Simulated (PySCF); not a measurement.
# C6H4BF4−: NMR shifts and electronic excitations in gas and solvents, part 2 of 2

PySCF 2.14.0. Atoms count from 0. The steps go on from the part before.

## (5) TDDFT and polarisability: CAM-B3LYP/def2-SVPD

The job: settings as JSON, then the geometry in Å.

```
{"job": {"kind": "uv", "xc": "CAM-B3LYP", "basis": "def2-SVPD", "dynamic": true, "nstates": 6, "ntriplets": 0}, "charge": -1, "multiplicity": 1}
F      3.433042    -0.243307    -0.402161
C      2.081120    -0.145035    -0.248142
C      1.519793     1.120087    -0.089884
C      0.139413     1.276200     0.068319
B     -0.743343     0.056484     0.068252
C     -2.331518     0.157590     0.291144
F     -3.034269    -0.902209    -0.192747
F     -2.909463     1.246508    -0.284255
F     -2.695923     0.235371     1.604277
C     -0.060708    -1.272191    -0.110188
C      1.328133    -1.316241    -0.261570
H      2.209639     1.974198    -0.100151
H     -0.231612     2.303702     0.180110
H     -0.594011    -2.231222    -0.138429
H      1.875686    -2.257772    -0.399347
```

Level: TDDFT CAM-B3LYP/def2-SVPD, vertical, gas phase, core orbitals frozen in the response.

The log of the run:

```text
coarse grid: 14432 points
cycle   1  E = -654.3664144779  dE =  1.830e+00  |g| = 9.967e-01  |ddm| = 9.275e+00
cycle   2  E = -654.3288488604  dE =  3.757e-02  |g| = 1.177e+00  |ddm| = 3.110e+00
cycle   3  E = -654.5690762909  dE = -2.402e-01  |g| = 7.001e-02  |ddm| = 1.649e+00
cycle   4  E = -654.5700269160  dE = -9.506e-04  |g| = 3.639e-02  |ddm| = 3.038e-01
cycle   5  E = -654.5703377226  dE = -3.108e-04  |g| = 6.880e-03  |ddm| = 1.463e-01
cycle   6  E = -654.5703481107  dE = -1.039e-05  |g| = 3.097e-03  |ddm| = 2.076e-02
cycle   7  E = -654.5703500564  dE = -1.946e-06  |g| = 6.405e-04  |ddm| = 7.067e-03
final grid: 146360 points
cycle   8  E = -654.6704345985  dE = -4.409e-05  |g| = 6.118e-03  |ddm| = 1.807e-01
cycle   9  E = -654.6704327937  dE =  1.805e-06  |g| = 7.280e-03  |ddm| = 2.292e-02
cycle  10  E = -654.6704416768  dE = -8.883e-06  |g| = 4.378e-04  |ddm| = 8.941e-03
cycle  11  E = -654.6704417099  dE = -3.308e-08  |g| = 2.411e-04  |ddm| = 1.518e-03
cycle  12  E = -654.6704417231  dE = -1.322e-08  |g| = 4.791e-05  |ddm| = 6.658e-04
cycle  13  E = -654.6704417237  dE = -5.493e-10  |g| = 1.856e-05  |ddm| = 1.885e-04
converged SCF energy = -654.6704417237

Static polarisability (au): isotropic 97.268, principal 66.253 106.325 119.225

Singlet excitations
state   eV       nm        f      main configurations
  1   4.6357    267.5   0.01907   H->L 0.92
  2   4.6849    264.6   0.10466   H->L+1 0.89, H-1->L+4 0.09
  3   5.3212    233.0   0.02365   H->L+2 0.85
  4   5.4250    228.5   0.12701   H->L+4 0.80, H-1->L+1 0.11
  5   5.4584    227.1   0.00012   H->L+3 0.95
  6   5.6847    218.1   0.00426   H->L+5 0.57, H->L+6 0.33
```

Wall time 3.3 min (1 thread, shared host).

Frontier orbitals and where they lie:

```csv
orbital,eV,atoms
HOMO−3,-6.30,"B4 21 %, C5 19 %, C3 9 %"
HOMO−2,-5.64,"B4 20 %, C9 20 %, C3 20 %"
HOMO−1,-4.06,"C2 22 %, C10 22 %, C3 18 %"
HOMO,-2.52,"B4 19 %, C1 18 %, C9 16 %"
LUMO,4.59,"B4 50 %, F8 7 %, C10 6 %"
LUMO+1,5.13,"C3 19 %, C9 18 %, C10 16 %"
LUMO+2,5.16,"F0 27 %, C1 18 %, C10 10 %"
```

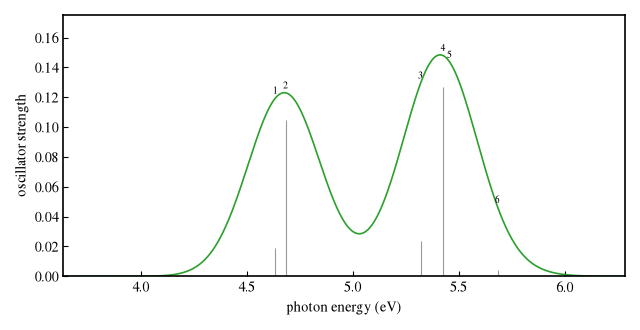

Absorption spectrum from the 6 singlet states computed; above the last one it falls off for lack of states. Lines are broadened to a width of 0.40 eV (Gaussian).

Further results of this job:

```csv
property,computed
polarisability (Å³),14.41
HOMO–LUMO gap (eV),7.11
−ε(HOMO) (eV),2.52
C6 with itself (au),3566
```

## (6) TDDFT and polarisability: CAM-B3LYP/def2-SVPD in acetone

Settings changed since step 5:

```diff
@@ -1,2 +1,2 @@
-{"job": {"kind": "uv", "xc": "CAM-B3LYP", "basis": "def2-SVPD", "dynamic": true, "nstates": 6, "ntriplets": 0}, "charge": -1, "multiplicity": 1}
+{"job": {"kind": "uv", "xc": "CAM-B3LYP", "basis": "def2-SVPD", "solvent": "acetone", "nstates": 6, "ntriplets": 0}, "charge": -1, "multiplicity": 1}
 F      3.433042    -0.243307    -0.402161
```

Level: TDDFT CAM-B3LYP/def2-SVPD, vertical, IEF-PCM acetone (non-equilibrium linear response), core orbitals frozen in the response.

The log of the run:

```text
coarse grid: 14432 points
cycle   1  E = -654.4436875696  dE =  1.753e+00  |g| = 9.889e-01  |ddm| = 9.290e+00
cycle   2  E = -654.4108217419  dE =  3.287e-02  |g| = 1.162e+00  |ddm| = 3.000e+00
cycle   3  E = -654.6402209648  dE = -2.294e-01  |g| = 6.980e-02  |ddm| = 1.515e+00
cycle   4  E = -654.6411759342  dE = -9.550e-04  |g| = 3.460e-02  |ddm| = 2.807e-01
cycle   5  E = -654.6414482619  dE = -2.723e-04  |g| = 8.412e-03  |ddm| = 1.169e-01
cycle   6  E = -654.6414637721  dE = -1.551e-05  |g| = 2.836e-03  |ddm| = 2.383e-02
cycle   7  E = -654.6414656703  dE = -1.898e-06  |g| = 6.003e-04  |ddm| = 6.437e-03
final grid: 146360 points
cycle   8  E = -654.7415169557  dE = -4.458e-05  |g| = 5.984e-03  |ddm| = 1.792e-01
cycle   9  E = -654.7415156581  dE =  1.298e-06  |g| = 7.000e-03  |ddm| = 2.334e-02
cycle  10  E = -654.7415237946  dE = -8.137e-06  |g| = 4.499e-04  |ddm| = 8.722e-03
cycle  11  E = -654.7415238320  dE = -3.743e-08  |g| = 2.233e-04  |ddm| = 1.380e-03
cycle  12  E = -654.7415238442  dE = -1.218e-08  |g| = 4.459e-05  |ddm| = 6.416e-04
cycle  13  E = -654.7415238447  dE = -5.089e-10  |g| = 2.026e-05  |ddm| = 1.636e-04
converged SCF energy = -654.7415238447

Static polarisability (au): isotropic 132.484, principal 91.692 151.004 154.755

Singlet excitations
state   eV       nm        f      main configurations
  1   4.6724    265.4   0.13790   H->L+1 0.90, H-1->L+2 0.08
  2   5.0347    246.3   0.03363   H->L 0.90
  3   5.4213    228.7   0.17373   H->L+2 0.88, H-1->L+1 0.10
  4   5.8642    211.4   0.02823   H->L+3 0.81
  5   6.1345    202.1   0.00004   H->L+4 0.89
  6   6.3214    196.1   0.00876   H->L+6 0.68, H->L+5 0.21
```

Run time: 2.6 min. Hardware: 1 thread, shared host.

Key values: HOMO -6.30 eV, LUMO 1.35 eV; lowest singlet 4.67 eV.

## (7) TDDFT and polarisability: CAM-B3LYP/def2-SVPD in water

Settings changed since step 6:

```diff
@@ -1,2 +1,2 @@
-{"job": {"kind": "uv", "xc": "CAM-B3LYP", "basis": "def2-SVPD", "solvent": "acetone", "nstates": 6, "ntriplets": 0}, "charge": -1, "multiplicity": 1}
+{"job": {"kind": "uv", "xc": "CAM-B3LYP", "basis": "def2-SVPD", "solvent": "water", "nstates": 6, "ntriplets": 0}, "charge": -1, "multiplicity": 1}
 F      3.433042    -0.243307    -0.402161
```

Method: TDDFT CAM-B3LYP/def2-SVPD, vertical, IEF-PCM water (non-equilibrium linear response), core orbitals frozen in the response.

The log of the run:

```text
coarse grid: 14432 points
cycle   1  E = -654.4468535781  dE =  1.750e+00  |g| = 9.885e-01  |ddm| = 9.290e+00
cycle   2  E = -654.4142238394  dE =  3.263e-02  |g| = 1.161e+00  |ddm| = 3.001e+00
cycle   3  E = -654.6431106934  dE = -2.289e-01  |g| = 6.983e-02  |ddm| = 1.510e+00
cycle   4  E = -654.6440668860  dE = -9.562e-04  |g| = 3.456e-02  |ddm| = 2.794e-01
cycle   5  E = -654.6443383023  dE = -2.714e-04  |g| = 8.455e-03  |ddm| = 1.161e-01
cycle   6  E = -654.6443540338  dE = -1.573e-05  |g| = 2.817e-03  |ddm| = 2.389e-02
cycle   7  E = -654.6443559196  dE = -1.886e-06  |g| = 5.996e-04  |ddm| = 6.473e-03
final grid: 146360 points
cycle   8  E = -654.7444048141  dE = -4.461e-05  |g| = 5.981e-03  |ddm| = 1.791e-01
cycle   9  E = -654.7444035388  dE =  1.275e-06  |g| = 6.990e-03  |ddm| = 2.334e-02
cycle  10  E = -654.7444116423  dE = -8.104e-06  |g| = 4.500e-04  |ddm| = 8.683e-03
cycle  11  E = -654.7444116800  dE = -3.765e-08  |g| = 2.221e-04  |ddm| = 1.377e-03
cycle  12  E = -654.7444116921  dE = -1.215e-08  |g| = 4.455e-05  |ddm| = 6.451e-04
cycle  13  E = -654.7444116926  dE = -5.148e-10  |g| = 2.041e-05  |ddm| = 1.640e-04
converged SCF energy = -654.7444116926

Static polarisability (au): isotropic 135.458, principal 94.505 154.734 157.135

Singlet excitations
state   eV       nm        f      main configurations
  1   4.6788    265.0   0.13485   H->L+1 0.90, H-1->L+2 0.09
  2   5.0448    245.8   0.03380   H->L 0.91
  3   5.4272    228.4   0.17104   H->L+2 0.88, H-1->L+1 0.10
  4   5.8881    210.6   0.02837   H->L+3 0.81
  5   6.1648    201.1   0.00005   H->L+4 0.88, H-1->L 0.09
  6   6.3559    195.1   0.00894   H->L+6 0.71, H->L+5 0.17
```

It took 2.6 min on 1 thread, shared host.

This run: HOMO -6.44 eV, LUMO 1.22 eV; lowest singlet 4.68 eV.

## (8) Run by run: NMR shifts

Shifts (ppm) of some atoms, chosen among heavy atoms and hydrogens apart, means over like atoms, with basis size and wall time:

```csv
run,C1,C5,C2,H11,H12,F6,F0,functions,time
PBE0/pcSseg-1 in acetone,162.8,144.9,123.9,7.21,6.88,-69.8,-139.8,207,87 s
PBE0/pcSseg-1 in water,162.9,145.0,124.1,7.24,6.90,-69.5,-139.3,207,80 s
```

The continuum's effect on the ground state:

```csv
solvent,ε,polarisation energy (Eh)
acetone,20.49,-0.0746
water,78.36,-0.0777
```

## (9) Side by side: electronic excitations

Excitations and ground-state properties, with basis size and wall time:

```csv
run,lowest singlet (eV),brightest (eV),f,gap (eV),α (Å³),functions,time
CAM-B3LYP/def2-SVPD,4.64,5.42,0.127,7.11,14.41,264,3.3 min
CAM-B3LYP/def2-SVPD in acetone,4.67,5.42,0.174,7.65,19.63,264,2.6 min
CAM-B3LYP/def2-SVPD in water,4.68,5.43,0.171,7.66,20.07,264,2.6 min
```

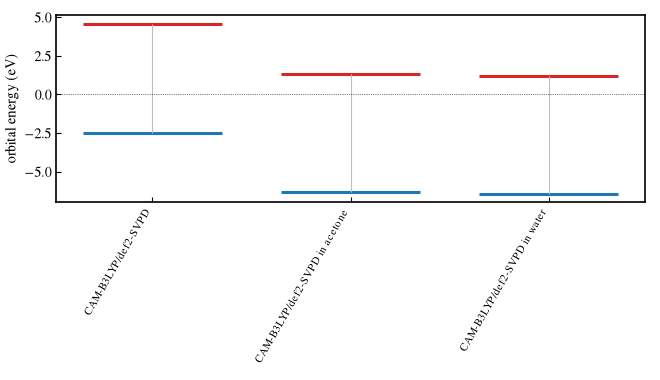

HOMO (blue) and LUMO (red) run by run.

The continuum's effect on the ground state:

```csv
solvent,ε,polarisation energy (Eh)
acetone,20.49,-0.0724
water,78.36,-0.0754
```

## (10) Outcome

What follows sums up all 2 parts.

| quantity | value |
| --- | --- |
| point group | C1 |
| rotational constants (main isotopes) | 2.76, 0.56, 0.50 GHz |
| 13C shifts against TMS (PBE0/pcSseg-1, acetone, means over atoms taken as alike) | 162.8, 144.9, 127.6, 123.9 ppm |
| 1H shifts against TMS (PBE0/pcSseg-1, acetone, means over atoms taken as alike) | 7.21, 6.88 ppm |
| 19F shifts against CFCl3 (PBE0/pcSseg-1, acetone, means over atoms taken as alike) | -69.8, -139.8 ppm |
| 11B shifts against BF3·OEt2 (PBE0/pcSseg-1, acetone) | 22.0 ppm |
| lowest singlet (CAM-B3LYP/def2-SVPD) | 4.64 eV (267 nm), f = 0.019 |
| brightest single state of those computed | state 4, 5.42 eV, f = 0.127 |
| range of the shift of F0 | -139.8 to -139.3 ppm |
| range of the lowest singlet | 4.64 to 4.68 eV |

What this shows: Relaxing lowered the energy by 0.059 eV in 8 steps; the close pair that moved most is F0–C1, from 1.392 to 1.364 Å. No frequency check was run at this level, so the end point may be a saddle. At PBE0/pcSseg-1: The largest span, 252 ppm, is at C3, C9, where the paramagnetic term is -200 ppm. NICS(1)zz of -26 ppm above the planar ring from C1 marks a diatropic (aromatic) ring current. The first singlet state (HOMO→LUMO 0.92) lies at 4.64 eV and is weak; of the 6 states computed, the strongest absorption comes from state 4 at 5.42 eV. The lowest singlet lies above −ε(HOMO); no detachment energy was computed, so the anion's states may not be bound. In ppm, F0 moves most: its shift spreads over 0.5 ppm, from -139.8 (PBE0/pcSseg-1 in acetone) to -139.3 (PBE0/pcSseg-1 in water). Part of that comes from the computed reference. The continuum holds electrostatics alone: no hydrogen bonds to the solvent, and the gas-phase geometry is kept. The lowest singlet runs from 4.64 eV (CAM-B3LYP/def2-SVPD) to 4.68 eV (CAM-B3LYP/def2-SVPD in water), while the orbital gap spans 7.11 to 7.66 eV. The lowest state need not be the same one in every run.
